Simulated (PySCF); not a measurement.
# CHF3, SMILES `FC(F)F`: electronic structure

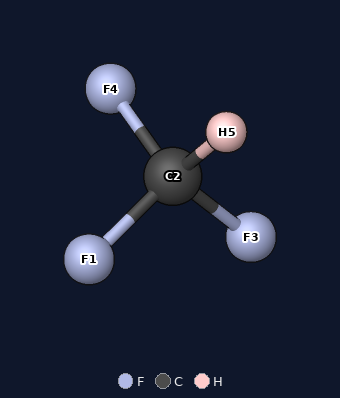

The molecule, with its atoms numbered as below. No frequency check shows the geometry to be a minimum.

Coordinates in Å:

```
F1       0.0107   -1.2435    0.1283
C2      -0.0001   -0.0000   -0.3371
F3      -1.0822    0.6125    0.1283
F4       1.0716    0.6310    0.1282
H5      -0.0008    0.0000   -1.4409
```

Part 1: Bonding charge

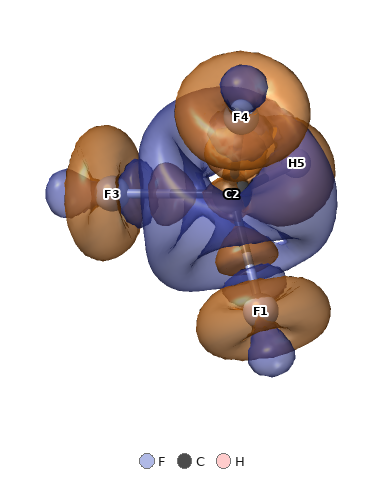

Deformation density (molecule less spherical, spin-averaged free atoms at the same positions), surfaces at ±0.07 e/Å³; orange: gain, blue: loss.

Method: PBE/def2-SVP; geometry: GFN2-xTB; program: PySCF.

**How much density has each bond gained at its critical point, relative to the free atoms?**

C2–H5: +0.83 e/Å³ at the bond critical point (bond length 1.10 Å, Mayer order 0.9). C2–F3, F1–C2 and C2–F4: +0.14 e/Å³ at the bond critical point (bond length 1.33 Å, Mayer order 1.2). In all, 1.0 electrons gather in the regions of gain relative to the promolecule. A small or negative value marks a very polar bond, one between electron-rich atoms, whose free-atom densities already overlap strongly, a long bond to a heavier atom, or a closed-shell contact such as a hydrogen bond.

Part 2: Bond critical points

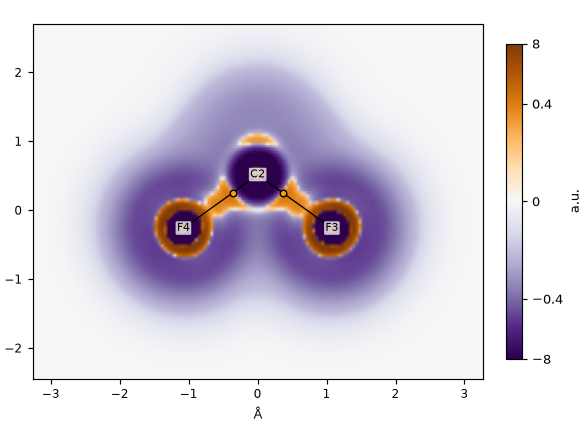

Negative Laplacian of the density (−∇²ρ) in the plane of C2, F3 and F4 (orange positive, purple negative, colour scale in a.u., logarithmic beyond ±0.04), with bond paths and bond critical points (dots).

**Sort the bonds in the plane by the sign of ∇²ρ at their critical points.**

Concentrated (∇²ρ < 0): C2–F3 and C2–F4 (−0.19 a.u.). At none is it depleted.

**Where along C2–F3 does the critical point lie?**

0.45 Å from C2 and 0.87 Å from F3.

Part 3: Local ionisation energy

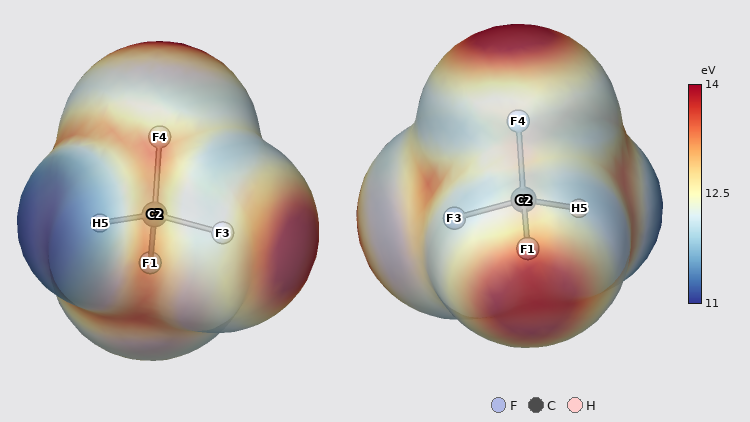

Average local ionisation energy on the surface of electron density 0.001 a.u. (back view left, front view right).

**Where are the most loosely bound electrons on this surface?**

The lowest value is 11.0 eV, 1.3 Å from H5. Further minima include 12.0 eV, 1.6 Å from F3, and at like points elsewhere. For comparison, the highest occupied orbital lies at −9.1 eV.

**What volume does the surface enclose, and what is the dipole moment?**

About 54 Å³; the dipole moment is 1.3 D.

Part 4: In an electric field

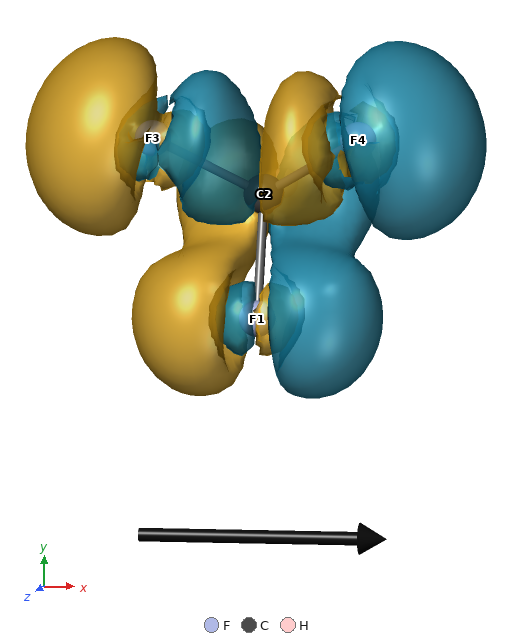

Change of the electron density in a uniform field of 0.26 V/Å along +x (arrow), surfaces at ±0.001 e/Å³ (yellow: gain, teal: loss).

Method: B3LYP/def2-SVPD; geometry: GFN2-xTB; program: PySCF.

**How large is the response?**

The induced dipole is 0.24 D (along the field); α along this axis, from the fields in both directions, is 19 bohr³ (2.8 Å³).

**Which atoms gain and lose the most charge?**

Electrons gather most on F3 (Hirshfeld charge changes by −0.009 e) and leave F4 most (+0.009 e); 0.027 electrons are displaced in all.

Part 5: Removing or adding an electron

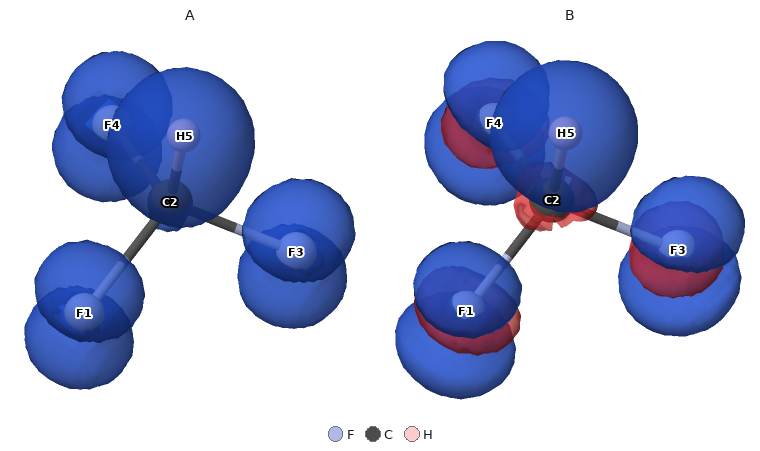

The Fukui function f⁻ from two separate SCF calculations and the density of the HOMO, at ±0.05 e/Å³ (blue positive, red negative).

Method: TPSS/def2-SVPD; geometry: GFN2-xTB; program: PySCF.

**Which panel is which, and how good is the frozen-orbital picture?**

B is f⁻ (it has negative regions), A the HOMO density. The HOMO lies on F1, F3 and F4 (22 % each), H5 (18 %) and C2 (17 %); f⁻ (Hirshfeld-condensed) is largest on F1, F3 and F4 (0.23 each), H5 (0.19) and C2 (0.14); the vertical ionisation energy is 13.86 eV. Relaxation shifts 3 % of the electron between atoms. The orbital energy is −9.76 eV.

Part 6: Localised orbitals

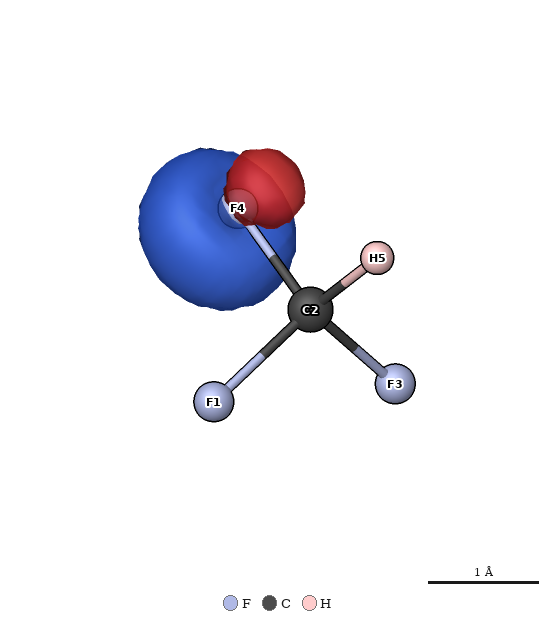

Foster–Boys orbitals, occupied; each surface holds about 80 % of the orbital's density. Energies are diagonal elements of the Fock matrix.

Computed with PySCF, B3LYP/def2-SVP, geometry: GFN2-xTB.

**What does this orbital represent?**

Lone pair on F4 (sp2.7-type) (F4 98 %; −17.2 eV).

Part 7: Stretching a bond

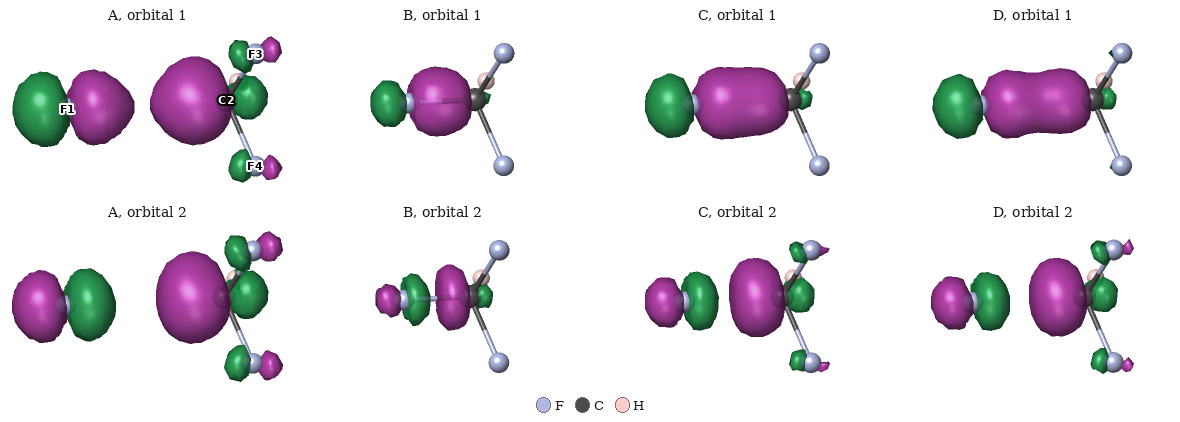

Rigid stretch of the F1–C2 bond. The two CASSCF(2,2) natural orbitals nearest half filling (orbital 1 the more occupied).

Method: 6-31G* basis; geometry: GFN2-xTB; program: PySCF.

**The columns are at 1.22, 1.80, 2.06 and 2.93 Å, in some order. Assign them, and give the occupations.**

A: 2.93 Å, occupations 1.24 and 0.76. B: 1.22 Å, occupations 1.99 and 0.01. C: 1.80 Å, occupations 1.90 and 0.10. D: 2.06 Å, occupations 1.79 and 0.21.

**Where does the UHF solution part from RHF?**

Between 1.60 Å (⟨S²⟩ = 0, the two coincide) and 1.80 Å (⟨S²⟩ = 0.04); at 3.72 Å ⟨S²⟩ is 1.01 and UHF lies 6.0 eV below RHF.

**How much energy does the stretch cost?**

By CASSCF, 4.7 eV from the lowest point of the scan (1.33 Å) to 3.72 Å; RHF gives 10.0 eV from its own lowest point. The fragments aren't relaxed and dynamic correlation is missing, so this isn't a bond dissociation energy.

The PySCF runs shown took 6.6 s, 13 s, 120 s, 4.3 s and 63 s on 1 thread of Intel(R) Xeon(R) Platinum 8259CL CPU @ 2.50GHz (Skylake/Cascade Lake) (shared host).
